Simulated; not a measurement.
## Run report: BN$_{2}$H$_{5}$, geometry relaxation (part 2 of 2)

BN$_{2}$H$_{5}$; RKS PBE-D4/def2-SVP. The input holds or restrains some coordinates. It belongs to a series of runs on one base structure; here: pulled along the bonds that form and break, towards end B.

Geometry of the input (Å):
```
B  0.0000  0.0000  0.0000
H  0.6850  0.0000  1.2095
N  1.7396  0.0000  0.1903
H  2.2062  -0.9179  -0.0615
H  2.1910  0.9179  -0.0879
N  -1.3423  0.0000  -0.7750
H  -2.0112  -0.8164  -0.6764
H  -1.5914  0.8164  -1.4036
```

## Trajectory as extended XYZ, continued
```
8
Properties=species:S:1:pos:R:3:forces:R:3 step=4 energy=-3725.57271
B    -0.4723   -0.0608   -0.1763    6.3744  -1.4670   6.6913
H     1.1233    0.0011    1.2852    2.9713   0.1197  -3.7964
N     1.9516    0.0189    0.4365   -0.1352  -0.1654   1.8668
H     2.2043   -0.8909   -0.0514   -0.7504   1.4616   0.8720
H     2.2079    0.9015   -0.0760   -0.5106  -1.0563   0.9008
N    -1.4736    0.0084   -0.8894   -5.3999   0.6656  -4.7925
H    -2.0385   -0.7963   -0.6934   -1.4079  -0.6501  -0.2713
H    -1.6257    0.8180   -1.4399   -1.1417   1.0919  -1.4708
8
Properties=species:S:1:pos:R:3:forces:R:3 step=5 energy=-3726.96047
B    -0.5496   -0.0981   -0.1375    2.2256  -0.7956   2.9815
H     1.3156    0.0102    1.2552    0.4214   0.0694  -1.3188
N     2.0681    0.0211    0.5365    1.6237  -0.0804   0.0194
H     2.1745   -0.8483   -0.0300   -0.5807   0.8055   0.6360
H     2.1797    0.8668   -0.0559   -0.5032  -0.5767   0.6462
N    -1.5465    0.0071   -0.9714   -0.9358  -0.1006  -1.2802
H    -2.1020   -0.8190   -0.7140   -1.1022   0.2278  -0.6962
H    -1.6629    0.8603   -1.4876   -1.1487   0.4506  -0.9879
8
Properties=species:S:1:pos:R:3:forces:R:3 step=6 energy=-3727.52113
B    -0.5991   -0.1943    0.0234   -0.7598  -0.2055  -0.1879
H     1.4199    0.0306    1.2907    0.5836   0.0485  -1.3749
N     2.1523    0.0368    0.5340    0.5811  -0.1907   0.9897
H     2.0974   -0.7984   -0.0565   -0.3507   0.0280   0.2102
H     2.1361    0.8595   -0.0648   -0.3267   0.2817   0.0761
N    -1.5132   -0.0299   -1.0265    1.6316  -0.1858   1.3220
H    -2.1987   -0.7728   -0.7899   -0.6273   0.6451  -0.7711
H    -1.6178    0.8685   -1.5149   -0.7319  -0.4213  -0.2641
8
Properties=species:S:1:pos:R:3:forces:R:3 step=7 energy=-3727.76058
B    -0.6296   -0.2993    0.1385   -0.5885  -0.1045  -0.3316
H     1.4711    0.0236    1.2889    0.0684   0.0523  -0.6987
N     2.1490    0.0482    0.5046    0.5558   0.0350  -0.1259
H     1.9550   -0.7421   -0.1297   -0.1459   0.1272   0.3641
H     2.0481    0.9047   -0.0609   -0.1805  -0.0857   0.3501
N    -1.4327   -0.0605   -0.9893    0.9854  -0.4068   1.3696
H    -2.2500   -0.6819   -0.8204   -0.1891   0.6307  -0.6944
H    -1.4340    0.8073   -1.5362   -0.5056  -0.2481  -0.2333
8
Properties=species:S:1:pos:R:3:forces:R:3 step=8 energy=-3727.94723
B    -0.6300   -0.3459    0.2707   -0.4965  -0.1494   0.0114
H     1.5134    0.0011    1.2820    0.1095   0.0541  -0.6261
N     2.1270    0.0606    0.4442    0.2693   0.0847   0.0669
H     1.8500   -0.7087   -0.1821   -0.0459   0.0517   0.2149
H     1.9310    0.9368   -0.0620   -0.0800  -0.0709   0.2200
N    -1.3891   -0.0396   -0.8580   -0.0319  -0.1282   0.1122
H    -2.2583   -0.6047   -0.9361    0.3099   0.3602  -0.0774
H    -1.2671    0.7005   -1.5634   -0.0344  -0.2021   0.0781
8
Properties=species:S:1:pos:R:3:forces:R:3 step=9 energy=-3728.00751
B    -0.6469   -0.4489    0.3340   -0.2470  -0.1409   0.1780
H     1.5175    0.0090    1.2577    0.0697   0.0158  -0.3856
N     2.0783    0.0845    0.3884    0.1597   0.1539   0.2130
H     1.7718   -0.6960   -0.2042   -0.0269  -0.0107   0.0112
H     1.8173    0.9624   -0.0810   -0.0442  -0.0710   0.0556
N    -1.3360   -0.0407   -0.8004    0.1547   0.2426  -0.3555
H    -2.2401   -0.5037   -0.9566   -0.0653   0.0356   0.0127
H    -1.0851    0.6332   -1.5424   -0.0006  -0.2253   0.2706
8
Properties=species:S:1:pos:R:3:forces:R:3 step=10 energy=-3727.96338 accepted=F
B    -0.6716   -0.4972    0.3994   -0.2037  -0.0173  -0.2706
H     1.5050   -0.0018    1.2460    0.2704   0.1299  -0.6768
N     2.0188    0.1178    0.3399   -0.1350   0.0525   0.7107
H     1.7413   -0.6899   -0.2265   -0.0194  -0.0499  -0.1461
H     1.6703    0.9762   -0.1068   -0.0464  -0.0968   0.0218
N    -1.1951   -0.1643   -0.8594   -1.5374   0.1364   0.1623
H    -2.2530   -0.3543   -0.9058    1.5717   0.1802   0.0241
H    -0.9387    0.6136   -1.4914    0.0998  -0.3349   0.1746
8
Properties=species:S:1:pos:R:3:forces:R:3 step=11 energy=-3728.02145
B    -0.6652   -0.4575    0.3891   -0.2991  -0.0240  -0.1885
H     1.5108   -0.0013    1.2500    0.1847   0.0399  -0.5672
N     2.0393    0.0985    0.3556    0.0121   0.0280   0.5225
H     1.7466   -0.6927   -0.2286   -0.0271  -0.0106  -0.0347
H     1.7327    0.9695   -0.0922   -0.0675   0.0057  -0.0230
N    -1.2607   -0.0946   -0.8249   -0.1384  -0.0834   0.3039
H    -2.2295   -0.4410   -0.9413    0.2443   0.1078  -0.0116
H    -0.9971    0.6190   -1.5123    0.0909  -0.0635  -0.0014
8
Properties=species:S:1:pos:R:3:forces:R:3 step=12 energy=-3728.04113
B    -0.6755   -0.4943    0.4144   -0.2247  -0.0005  -0.1161
H     1.5103   -0.0071    1.2402    0.1747   0.0572  -0.5579
N     2.0159    0.1137    0.3348   -0.0451   0.0367   0.4880
H     1.7407   -0.6893   -0.2431   -0.0163   0.0060  -0.0280
H     1.6632    0.9725   -0.1058   -0.0385  -0.0462   0.0113
N    -1.2530   -0.0712   -0.7858    0.0267   0.0489   0.0011
H    -2.2164   -0.4039   -0.9520    0.1547   0.0993   0.0071
H    -0.9082    0.5796   -1.5073   -0.0316  -0.2013   0.1946
8
Properties=species:S:1:pos:R:3:forces:R:3 step=13 energy=-3728.05983
B    -0.6912   -0.5196    0.4463   -0.0990  -0.0546   0.0705
H     1.5104   -0.0243    1.2241    0.1311   0.0709  -0.4935
N     1.9825    0.1408    0.3091   -0.0667   0.0041   0.4177
H     1.7613   -0.6802   -0.2672   -0.0105  -0.0135  -0.0211
H     1.5354    0.9613   -0.1184    0.0020  -0.0124   0.0283
N    -1.2236   -0.0684   -0.7584    0.0039   0.0392  -0.0766
H    -2.2015   -0.3245   -0.9529    0.0479   0.0435   0.0087
H    -0.7964    0.5149   -1.4872   -0.0086  -0.0771   0.0661
8
Properties=species:S:1:pos:R:3:forces:R:3 step=14 energy=-3728.05435 accepted=F
B    -0.7161   -0.5523    0.4983   -0.0388  -0.0035   0.0046
H     1.5101   -0.0449    1.2057    0.1697   0.0962  -0.5888
N     1.9411    0.1581    0.2735   -0.2843   0.0311   0.3715
H     1.6862   -0.6394   -0.3280    0.0534   0.0829   0.0665
H     1.4650    0.9988   -0.0942    0.1108  -0.2104   0.1143
N    -1.1674   -0.1186   -0.7473   -0.3936   0.2572  -0.3825
H    -2.1895   -0.2145   -0.9394    0.6506   0.0410   0.0828
H    -0.6525    0.4127   -1.4732   -0.2678  -0.2946   0.3316
8
Properties=species:S:1:pos:R:3:forces:R:3 step=15 energy=-3728.06469
B    -0.6997   -0.5409    0.4667   -0.0849  -0.0036   0.0322
H     1.5075   -0.0327    1.2143    0.1417   0.0607  -0.5024
N     1.9619    0.1478    0.2923   -0.1001  -0.0468   0.4289
H     1.7266   -0.6618   -0.2960    0.0117   0.0059   0.0086
H     1.5052    0.9764   -0.1073   -0.0037   0.0099   0.0112
N    -1.2074   -0.0583   -0.7381   -0.0035  -0.0589  -0.0173
H    -2.1874   -0.2882   -0.9526    0.0461   0.0521   0.0111
H    -0.7299    0.4577   -1.4838   -0.0073  -0.0194   0.0277
```

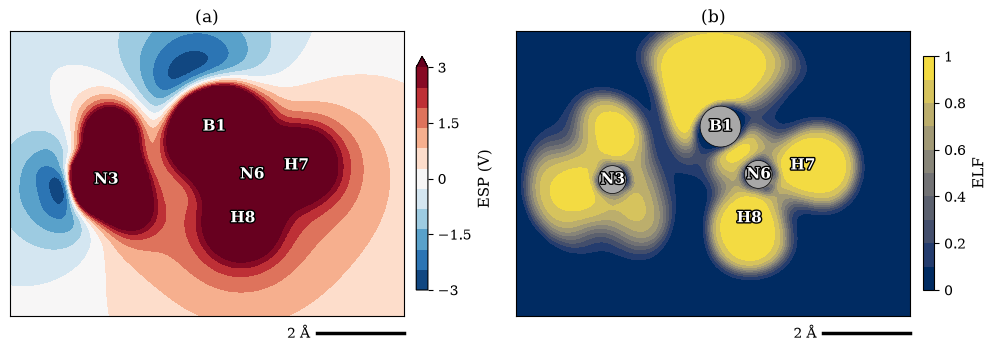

*(a) electrostatic potential; (b) ELF on the plane of atoms B1, N6 and H8. Grey discs, where drawn, cover atomic cores.*

The section cuts through B, N and H sites. B1···N3 (2.75 Å): the ELF is only about 0.15 between them.

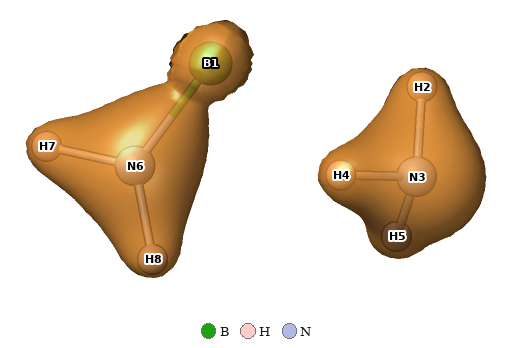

*Isosurface of the electron density at 1 e/Å³ (orange), seen at a tilt.*

At this value the surface falls into two separate pieces. It is pinched off along the B···N (2.75 Å) contacts. On the grid the lowest density along these lines, outside the cores, is 0.13 e/Å³ (B···N, 2.75 Å), 1.5 e/Å³ (B–N, 1.39 Å) and 2.1 e/Å³ (N–H, 1.02 Å).

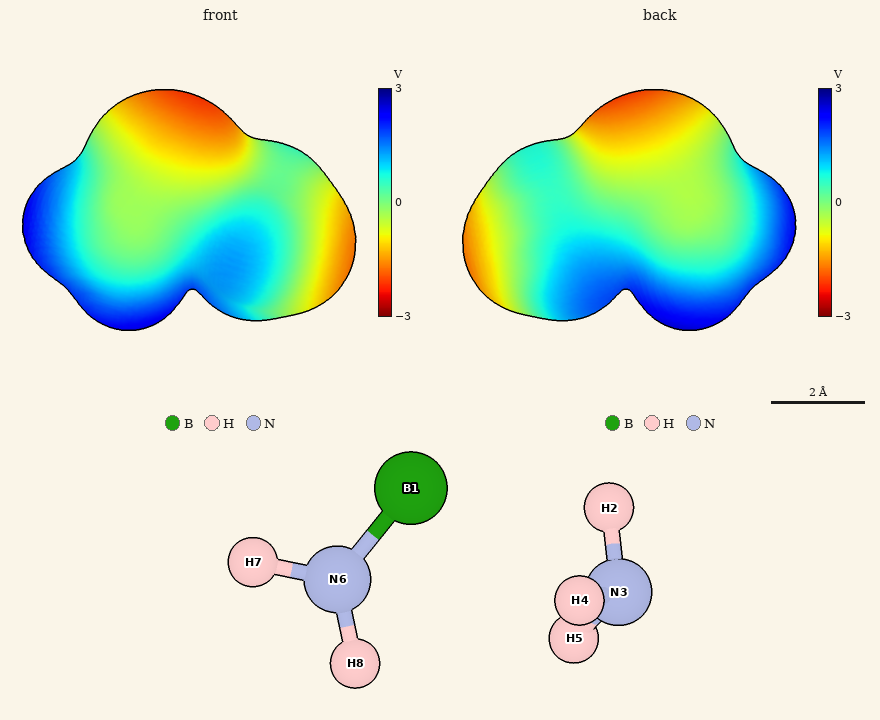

*The molecular electrostatic potential painted on the density surface at 0.002 e/bohr³, seen face on and from behind; the colour scale runs from red (negative) to blue (positive). The bare structure is drawn below in the same view.*

Time and hardware: the PBE-D4/def2-SVP relaxation behind this (8 atoms in its input) needed 12 s on 2 threads of Arm Neoverse V1, with a peak memory of 0.11 GiB. The command was `dft run input.yaml --threads 2 --pin off --max-ram 3072MiB --backend cpu --events-out ev --progress --plain --runs-dir out`. The host was shared, so the time is rough. The program was a development build.
